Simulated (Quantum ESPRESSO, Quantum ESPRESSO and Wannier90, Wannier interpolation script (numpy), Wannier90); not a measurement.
# Hall response of films of growing thickness, starting from Ru

Aim: see how the sheet conductances change as layers are added, starting from Ru.

Calculated with Quantum ESPRESSO and Wannier90; PBE, plane waves, spinors with spin–orbit coupling; Wannier interpolation.

## (1) Set-up

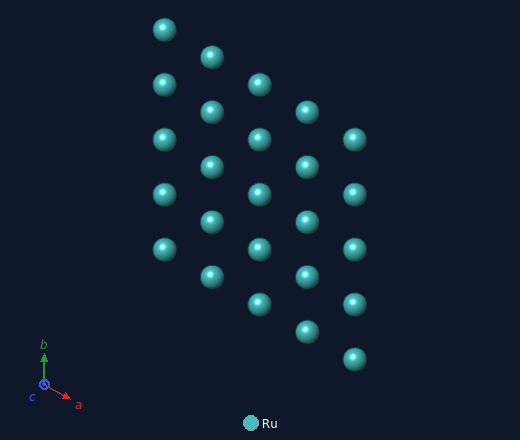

The starting structure, seen from above (ruthenium teal). 4×4×1 cells are drawn. Some periodic images of atoms are drawn too.

The cell holds 1 atom: 1 Ru. Its edges and angles: a = 2.677 Å, b = 2.677 Å, c = 12.000 Å, α = 90.0°, β = 90.0°, γ = 120.0°. free film on the lattice of the heavy metal, layer spacings from the volumes of the elements, unrelaxed, 12 A of vacuum. Vacuum lies along c.

 

## (2) Self-consistent run, Quantum ESPRESSO

Without spin–orbit coupling the spin Hall conductivity of a non-magnetic crystal vanishes, so the run uses two-component states. It also sets the energy scale for the windows of the Wannier step.

File scf.in:

```
&control
  calculation = 'scf', prefix = 'w', outdir = './tmp', pseudo_dir = './pseudo'
/
&system
  ibrav = 0, nat = 1, ntyp = 1
  ecutwfc = 63
  occupations = 'smearing', smearing = 'fd', degauss = 0.003675
  nbnd = 29
  noncolin = .true., lspinorb = .true.
/
&electrons
  conv_thr = 1e-09, mixing_beta = 0.4, mixing_mode = 'plain', electron_maxstep = 100
/
CELL_PARAMETERS angstrom
 2.67730767 0.00000000 0.00000000
 -1.33865383 2.31861645 0.00000000
 0.00000000 0.00000000 12.00000000
ATOMIC_SPECIES
 Ru 1.0 Ru.upf
ATOMIC_POSITIONS crystal
 Ru 0.00000000 0.00000000 0.50000000
K_POINTS automatic
 7 7 1 0 0 0
```

Command:

```console
> OMP_NUM_THREADS=1 mpirun -n 8 pw.x -nk 8 -in scf.in > scf.out
```

The log of the run:

```text
[excerpt: banner, timings and solver notes left out]
Program PWSCF v.7.5 starts
     bravais-lattice index     =            0
     lattice parameter (alat)  =       5.0594  a.u.
     unit-cell volume          =     502.6956 (a.u.)^3
     number of atoms/cell      =            1
     number of atomic types    =            1
     number of electrons       =        16.00
     number of Kohn-Sham states=           29
[...]
Called by electrons:
     Called by c_bands:
     Called by *egterg:
     Called by h_psi:
                                        0.00s GPU  (      34 calls)
     General routines
     Parallel routines
=------------------------------------------------------------------------------=
   JOB DONE.
=------------------------------------------------------------------------------=
=------------------------------------------------------------------------------=
   JOB DONE.
=------------------------------------------------------------------------------=
[key lines of the parts left out:]
!    total energy              =    -201.96433142 Ry
the Fermi energy is    -0.3200 ev
convergence has been achieved in  10 iterations
```

Elapsed: 4.5 s, on 8 MPI ranks of Arm Neoverse V1, shared host.

Numbers from this step:

```
Fermi energy : -0.32 eV
```

The run, held to time reversal, converged; its Fermi energy lies at -0.32 eV on this program's zero.

## (3) Non-self-consistent run

This interface needs every point of a uniform mesh, without symmetry, and many empty states for the outer window.

File nscf.in:

```
&control
  calculation = 'nscf', prefix = 'w', outdir = './tmp', pseudo_dir = './pseudo', verbosity = 'low'
/
&system
  ibrav = 0, nat = 1, ntyp = 1
  ecutwfc = 63
  occupations = 'smearing', smearing = 'fd', degauss = 0.003675
  nbnd = 89
  noncolin = .true., lspinorb = .true.
  nosym = .true., noinv = .true.
/
&electrons
  conv_thr = 1e-09, mixing_beta = 0.4, mixing_mode = 'plain', electron_maxstep = 100, diago_full_acc = .true.
/
CELL_PARAMETERS angstrom
 2.67730767 0.00000000 0.00000000
 -1.33865383 2.31861645 0.00000000
 0.00000000 0.00000000 12.00000000
ATOMIC_SPECIES
 Ru 1.0 Ru.upf
ATOMIC_POSITIONS crystal
 Ru 0.00000000 0.00000000 0.50000000
K_POINTS crystal
25
 0.0000000000 0.0000000000 0.0000000000 0.04000000
 0.0000000000 0.2000000000 0.0000000000 0.04000000
 0.0000000000 0.4000000000 0.0000000000 0.04000000
 ... (the rest of the uniform mesh)
```

Command:

```console
> OMP_NUM_THREADS=1 mpirun -n 8 pw.x -nk 8 -in nscf.in > nscf.out
```

The log of the run:

```text
[excerpt: banner, timings and solver notes left out]
[banner, memory and clock lines left out]
     bravais-lattice index     =            0
     lattice parameter (alat)  =       5.0594  a.u.
     unit-cell volume          =     502.6956 (a.u.)^3
     number of atoms/cell      =            1
     number of atomic types    =            1
     number of electrons       =        16.00
     number of Kohn-Sham states=           89
     kinetic-energy cutoff     =      63.0000  Ry
     charge density cutoff     =     252.0000  Ry
[...]
25.2258  25.2258  25.2787  25.2787  26.1246  26.1246  26.8517  26.8517
    28.1685  28.1685  28.4391  28.4391  30.3184  30.3184  30.9839  30.9839
    31.6635  31.6635  32.2418  32.2418  32.5502  32.5502  34.0407  34.0407
    34.4744  34.4744  34.5049  34.5049  34.6498  34.6498  36.6852  36.6852
    36.8270
     the Fermi energy is    -0.4575 ev
     (compare with:    -0.3200 eV, computed in scf)
     XML data file, pseudopotentials, collected wavefunctions
                                        0.00s GPU  (     252 calls)
                                        0.00s GPU  (     252 calls)
```

The job ended after 51 s (8 MPI ranks).

## (4) Overlaps, projections and spin matrices

Overlaps between neighbouring points give spreads and the position operator; the spin matrices serve the spin current.

File pw2wan.in:

```
&inputpp
  outdir = './tmp', prefix = 'w', seedname = 'w'
  write_mmn = .true., write_amn = .true., write_spn = .true., spn_formatted = .true.
/
```

Command:

```console
> OMP_NUM_THREADS=1 mpirun -n 8 pw2wannier90.x -in pw2wan.in > pw2wannier90.out
```

The log of the run:

```text
[excerpt: banner, timings and solver notes left out]
[banner, memory and clock lines left out]
     Reading nscf_save data
     ./tmp/w.save/
     IMPORTANT: XC functional enforced from input :
     Exchange-correlation= PBE
                           (   1   4   3   4   0   0   0)
     Any further DFT definition will be discarded
     Please, verify this is what you really want
     Reading collected, re-writing distributed wavefunctions
      Spin CASE ( non-collinear )
  Wannier mode is: standalone
  -----------------
  *** Reading nnkp
  -----------------
[...]
0.000000    0.000000    2.241057  1  1  1    1.000000
[... cut ...]
  *** Compute  A projections
  Number of local k points =       25
  AMN calculated
  ---------------
  *** Compute  M
  ---------------
  Number of local k points =       25
  MMN calculated
  ------------------
  *** Compute  Spin
  ------------------
  Number of local k points =       25
  SPIN calculated
  *** Orbital terms are not computed
  *** SHC terms are not computed
  ----------------
  *** Write bands
  ----------------
  *** Plot info is not printed
  *** Parity info is not printed
  ------------
  *** Stop pp
  ------------
     Internal routines:
     Internal routines:
```

The job ended after 8.9 s (8 MPI ranks; 71 s of CPU time).

## (5) Wannier90

The subspace is chosen for smoothness across the zone with the frozen states kept; with no localisation steps the functions are the projections of the trial orbitals on that subspace.

File w.win:

```
num_wann = 18
num_bands = 81
exclude_bands = 1-8
dis_win_max = 35.19
dis_froz_max = 1.68
dis_num_iter = 40
dis_conv_tol = 1e-7
dis_mix_ratio = 0.8
num_iter = 0
conv_tol = 1e-6
conv_window = 4
num_print_cycles = 50
guiding_centres = true
spinors = true
spn_formatted = true
write_u_matrices = true
begin projections
f=0.000000,0.000000,0.500000:s;p;d
end projections
begin unit_cell_cart
ang
 2.67730767 0.00000000 0.00000000
 -1.33865383 2.31861645 0.00000000
 0.00000000 0.00000000 12.00000000
end unit_cell_cart
begin atoms_frac
Ru 0.00000000 0.00000000 0.50000000
end atoms_frac
mp_grid = 5 5 1
begin kpoints
 0.0000000000 0.0000000000 0.0000000000
 0.0000000000 0.2000000000 0.0000000000
 0.0000000000 0.4000000000 0.0000000000
 ... (the rest of the uniform mesh)
end kpoints
```

Command:

```console
> OMP_NUM_THREADS=1 mpirun -n 8 wannier90.x w > wannier90.out
```

The log of the run:

```text
[excerpt: banners, tables of k-points and intermediate centres left out]
                                    SYSTEM
                                    ------
                              Lattice Vectors (Ang)
                    a_1     2.677308   0.000000   0.000000
                    a_2    -1.338654   2.318616   0.000000
                    a_3     0.000000   0.000000  12.000000
                   Unit Cell Volume:      74.49180  (Ang^3)
                        Reciprocal-Space Vectors (Ang^-1)
                    b_1     2.346830   1.354943  -0.000000
[...]
 All done: wannier90 exiting
```

Wannier90's subspace iteration was stopped at its cap, which is common practice; the check of the interpolation is the first test of the model.

Read from the output:

| Quantity | Value |
| --- | --- |
| gauge-invariant spread | 15.78 Å² |
| diagonal spread | 3.68e-4 Å² |
| off-diagonal spread | 10.84 Å² |
| total spread | 26.62 Å² |

Interpolated by postw90 (geninterp) along a path through the zone, the model misses the run's bands near the Fermi energy by 34 meV r.m.s. (152 meV at most).

## (6) Berry-phase sums

The spin Berry curvature peaks sharply where spin–orbit coupling splits states near the Fermi energy, so the sum is repeated on finer meshes, and a temperature smooths the occupation step.

A script takes Wannier90's subspace and gauge as they are, with no iterations of its own, and reads the exact spin matrices. Pairs of states closer than 0.02 eV are damped in the spin and orbital sums (the key broadening serves the optics alone). Meshes are rounded to multiples of the Wannier mesh, and the results are averaged over the point group, which imposes its zeros and equalities. The cell holds 12.0 Å along the normal, vacuum included. Logs give S/cm of that cell; tables and results give the sheet's conductance, and components with a current or field along the normal have no meaning.

File berry.in:

```
seed = w
model = wannier90
reduce_mesh = true
fermi_energy = -0.32004
temperature = 300
threads = 8
electrons = 8
meshes = 70 70 1  150 150 1  225 225 1
outer_window = -5.66 35.19
frozen_window = -5.66 1.68
broadening = 0.05
```

Command:

```console
> python berry.py berry.in
```

The log of the run:

```text
Wannier interpolation of Berry-phase quantities

 bands 81, functions 18, k-points 25 (5 5 1), neighbours 8
 states in the outer window: 76 to 78; frozen: 10 to 14
 subspace: Omega_I = 15.7803 A^2 [...]; least singular value of the projections 9.80e-02; [...]; share on the trial orbitals 0.9915
 total spread 26.6203 A^2
   n      centre (A)                     spread (A^2)
   1    0.0000    0.0000    6.0000     2.1544
   2    0.0000    0.0000    6.0000     2.1544
   3    0.0000    0.0000    6.0000     2.1569
   4    0.0000    0.0000    6.0000     2.1569
   5    0.0000    0.0000    6.0000     2.3972
   6    0.0000    0.0000    6.0000     2.3972
[...]
sums are averaged over 48 operations of the point group (24 with time reversal)
 Fermi level of the model for 8 electrons at 300 K: -0.3136 eV (+6 meV from the typed one)
 model ready after 1 s

 anomalous Hall conductivity at the Fermi level (S/cm)
   mesh            T = 0: yz          zx          xy    |  T: yz          zx          xy       seconds   points summed
   70   70    1          0.0         0.0         0.0  |         0.0         0.0         0.0       0.5      4900
  150  150    1          0.0         0.0         0.0  |         0.0         0.0         0.0       0.3      2275
  225  225    1          0.0         0.0         0.0  |         0.0         0.0         0.0       0.5      4800
 mesh 70 70 1: spin Hall z:xy x:yz y:zx     335.4       7.4      -0.6; orbital    1736.4    -296.2    -295.7; Nernst   0.000   0.000   0.000
 mesh 150 150 1: spin Hall z:xy x:yz y:zx     363.4       7.4      -1.4; orbital    1746.2    -296.1    -281.4; Nernst   0.000   0.000   0.000
 mesh 225 225 1: spin Hall z:xy x:yz y:zx     367.7       7.4      -1.5; orbital    1751.6    -296.1    -274.4; Nernst   0.000   0.000   0.000
 largest part removed by the averaging on the shifted mesh 70 70 1 (noise of model and mesh): ahc 0, shc 1, ohc 35

 at the Fermi level, T = 300 K: states below 8.000, density of states 3.492 /eV a cell
[...]
plasma energies xx yy zz (eV):    4.887    4.887    0.000
[...]
spin Hall conductivity ((hbar/e) S/cm); rows current, columns field
   x         0.0        0.0        0.0
             0.0        0.0        7.4
             0.0        1.5        0.0
   y         0.0        0.0       -7.4
             0.0        0.0        0.0
            -1.5        0.0        0.0
   z         0.0      367.7        0.0
          -367.7        0.0        0.0
             0.0        0.0        0.0
 orbital (atom-centred) Hall conductivity ((hbar/e) S/cm); rows current, columns field
   x         0.0        0.0        0.0
             0.0        0.0     -296.1
             0.0      274.4        0.0
   y         0.0        0.0      296.1
             0.0        0.0        0.0
          -274.4        0.0        0.0
   z         0.0     1751.6        0.0
         -1751.6        0.0        0.0
             0.0        0.0        0.0
[...]
done after 2 s
```

Elapsed: 2.4 s, on 8 threads; peak memory 0.16 GiB; 9.8 s of CPU time.

The model follows the run's bands within 1.5 eV of the Fermi energy to 34 meV r.m.s. and 152 meV at worst, inside the 50 and 400 meV that were set as limits.

On the meshes from coarse to fine the spin Hall component z:xy at 300 K reads 1.039, 1.126 and 1.139 (hbar/e) e²/h. The last step changes it by about 1 %, so at the Fermi energy the sum has settled for this model.

T = 300 K, mesh [225, 225, 1]. The spin Hall conductivity, z:xy by shift of the Fermi energy, zero at the neutral filling:

| shift of the Fermi energy (eV) | spin Hall conductivity, z:xy ((hbar/e) e²/h) |
| --- | --- |
| -1.4 | -1.39 |
| -1.2 | -0.560 |
| -1.0 | -0.201 |
| -0.8 | -0.362 |
| -0.6 | -0.271 |
| -0.4 | -0.172 |
| -0.2 | 0.279 |
| 0.0 | 1.14 |
| 0.2 | 0.674 |
| 0.4 | 1.11 |
| 0.6 | 0.587 |
| 0.8 | 0.985 |
| 1.0 | 0.35 |
| 1.2 | 0.334 |
| 1.4 | 0.539 |

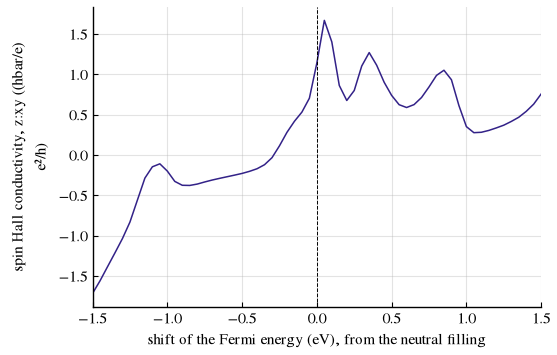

Spin Hall conductivity, z:xy, plotted against shift of the Fermi energy.

## (7) Self-consistent run, Quantum ESPRESSO

The next member (2 layers of Ru) is run with the same steps, on meshes that follow the cell.

File scf.in:

```
&control
  calculation = 'scf', prefix = 'w', outdir = './tmp', pseudo_dir = './pseudo'
/
&system
  ibrav = 0, nat = 2, ntyp = 1
  ecutwfc = 63
  occupations = 'smearing', smearing = 'fd', degauss = 0.003675
  nbnd = 55
  noncolin = .true., lspinorb = .true.
/
&electrons
  conv_thr = 1e-09, mixing_beta = 0.4, mixing_mode = 'plain', electron_maxstep = 100
/
CELL_PARAMETERS angstrom
 2.67730767 0.00000000 0.00000000
 -1.33865383 2.31861645 0.00000000
 0.00000000 0.00000000 14.18600000
ATOMIC_SPECIES
 Ru 1.0 Ru.upf
ATOMIC_POSITIONS crystal
 Ru 0.00000000 0.00000000 0.42295176
 Ru 0.33333333 0.66666667 0.57704824
K_POINTS automatic
 7 7 1 0 0 0
```

Command:

```console
> OMP_NUM_THREADS=1 mpirun -n 8 pw.x -nk 8 -in scf.in > scf.out
```

The log of the run:

```text
[excerpt: banner, timings and solver notes left out]
[banner, memory and clock lines left out]
     bravais-lattice index     =            0
     lattice parameter (alat)  =       5.0594  a.u.
     unit-cell volume          =     594.2699 (a.u.)^3
     number of atoms/cell      =            2
     number of atomic types    =            1
     number of electrons       =        32.00
     number of Kohn-Sham states=           55
[...]
The total energy is F=E-TS. E is the sum of the following terms:
     one-electron contribution =   -1399.71021763 Ry
     hartree contribution      =     701.15035488 Ry
     xc contribution           =     -68.04578484 Ry
     ewald contribution        =     362.47252365 Ry
     convergence has been achieved in   9 iterations
     XML data file, charge density, pseudopotentials, collected wavefunctions
                                        0.00s GPU  (      41 calls)
                                        0.00s GPU  (      41 calls)
[key lines of the parts left out:]
!    total energy              =    -404.13627174 Ry
the Fermi energy is     3.7754 ev
```

Elapsed: 12 s, on 8 MPI ranks; 94 s of CPU time.

Read from the output:

```yaml
fermi_energy: 3.775 eV
```

The run, held to time reversal, converged; its Fermi energy lies at 3.78 eV on this program's zero.

## (8) Wannier90

Wannier90 is run for this member, with no localisation steps.

w.win: that of step 5 with these lines changed.

```diff
@@ -1,6 +1,6 @@
-num_wann = 18
-num_bands = 81
-exclude_bands = 1-8
-dis_win_max = 35.19
-dis_froz_max = 1.68
+num_wann = 36
+num_bands = 160
+exclude_bands = 1-16
+dis_win_max = 48.53
+dis_froz_max = 5.78
 dis_num_iter = 40
@@ -17,3 +17,4 @@
 begin projections
-f=0.000000,0.000000,0.500000:s;p;d
+f=0.000000,0.000000,0.422952:s;p;d
+f=0.333333,0.666667,0.577048:s;p;d
 end projections
@@ -23,6 +24,7 @@
  -1.33865383 2.31861645 0.00000000
- 0.00000000 0.00000000 12.00000000
+ 0.00000000 0.00000000 14.18600000
 end unit_cell_cart
 begin atoms_frac
-Ru 0.00000000 0.00000000 0.50000000
+Ru 0.00000000 0.00000000 0.42295176
+Ru 0.33333333 0.66666667 0.57704824
 end atoms_frac
```

Command:

```console
> OMP_NUM_THREADS=1 mpirun -n 8 wannier90.x w > wannier90.out
```

The log of the run:

```text
[excerpt: banners, tables of k-points and intermediate centres left out]
                                    SYSTEM
                                    ------
                              Lattice Vectors (Ang)
                    a_1     2.677308   0.000000   0.000000
                    a_2    -1.338654   2.318616   0.000000
                    a_3     0.000000   0.000000  14.186000
                   Unit Cell Volume:      88.06172  (Ang^3)
                        Reciprocal-Space Vectors (Ang^-1)
                    b_1     2.346830   1.354943  -0.000000
[...]
 All done: wannier90 exiting
```

Wannier90's subspace iteration was stopped at its cap, which is common practice; the check of the interpolation is the first test of the model.

Numbers from this step:

- gauge-invariant spread: 29.00 Å²
- diagonal spread: 0.04222 Å²
- off-diagonal spread: 19.89 Å²
- total spread: 48.93 Å²

Interpolated by postw90 (geninterp) along a path through the zone, the model misses the run's bands near the Fermi energy by 22 meV r.m.s. (105 meV at most).

(Continued in part 2 of 2.)

[Logs and program files are shortened in this print: banners, set-up blocks, solver, clock and traceback lines can be left out without a mark of their own.]

[Logs are printed without paths, hosts, clocks, repeated set-up lines and the standing remarks that a program may print on its own settings, such as how far it seeks lower states.]

[Hosts, paths, dates, database ids (printed as entryN), source tags and the programs' standing remarks are cut or masked in the printed files.]

[Where a cell is said to come from a database of computed structures, the database is the Materials Project.]

[Lattice constants of own cells that a recipe calls measured were typed without a cited source.]
